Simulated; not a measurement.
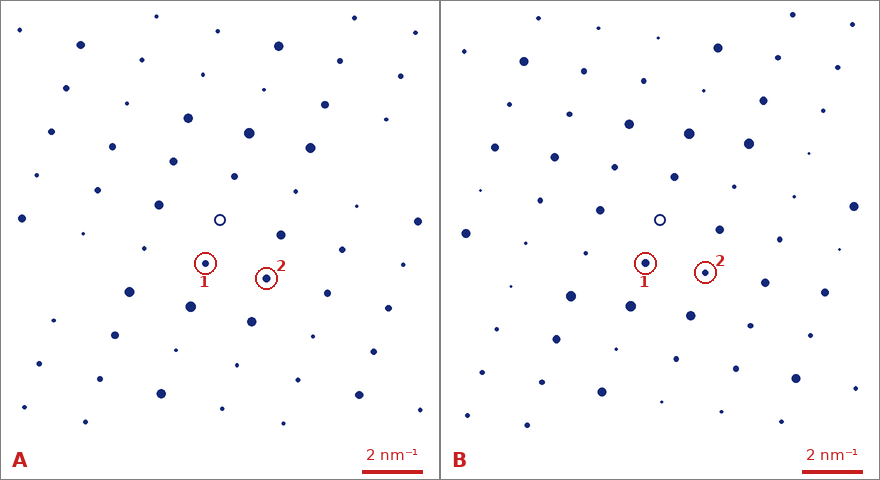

Kinematic electron diffraction patterns (300 kV, B = 0.5 Å², same scale) along [1-10] of the run's own cell, for the start and the end of one relaxation of Cs2Br3 with the program, DFT PBE, scalar-relativistic, plane waves, PAW. k mesh 6×6×6. The start is a generated model structure, and the relaxation ends in the nearest stationary point of its symmetry, not necessarily the ground state. Spot 1 is -1 -1 0 and spot 2 is -2 -2 -2 in both.

Start structure:

```
Cs Br
1.0
     4.48523    2.58955    8.02666
    -4.48523    2.58955    8.02666
     0.00000   -5.17909    8.02666
Cs Br
4 6
Direct
  0.36639 0.36639 0.36639
  0.13361 0.13361 0.13361
  0.63361 0.63361 0.63361
  0.86639 0.86639 0.86639
  0.50801 0.99199 0.25000
  0.25000 0.50801 0.99199
  0.99199 0.25000 0.50801
  0.49199 0.00801 0.75000
  0.75000 0.49199 0.00801
  0.00801 0.75000 0.49199
```

Which pattern belongs to the start structure, and which to the relaxed one?

Answer. A is the start: its cell gives d(1) = 6.528 Å, d(2) = 4.013 Å and an angle of 57.2°. B is the relaxed structure, with d(1) = 6.587 Å (+0.9 %), d(2) = 4.297 Å (+7.1 %) and 59.3°.

Name reflections whose intensity changes strongly on relaxation.

Answer. 5 5 4 goes from 2.7 to 9 % of the strongest spot; 3 3 4 goes from 23 to 47 % of the strongest spot; 2 2 2 goes from 29 to 14 % of the strongest spot.

What did the relaxation do to the structure and the energy?

Answer. The volume changed by +4.2 % to 58.28 Å³ an atom; with the mean shift removed, the atoms moved by up to 0.14 Å relative to the cell; the space group stayed R-3c (No. 167); the free energy fell by 2.5 meV an atom. Relaxed cell: a = 9.998 Å, b = 9.998 Å, c = 9.998 Å, α = 52.53°, β = 52.53°, γ = 52.53°.

Time and hardware: the PBE cell relaxation behind this (10 atoms in its input) took 9.9 min on one thread of Intel Xeon Platinum 8375C (Ice Lake), with a peak memory of 1.2 GiB. The command was `dft run input.yaml --threads 1 --pin off --max-ram 2560MiB --backend cpu --events-out ev --progress --plain --runs-dir out`. The host was shared, and the program was a development build.
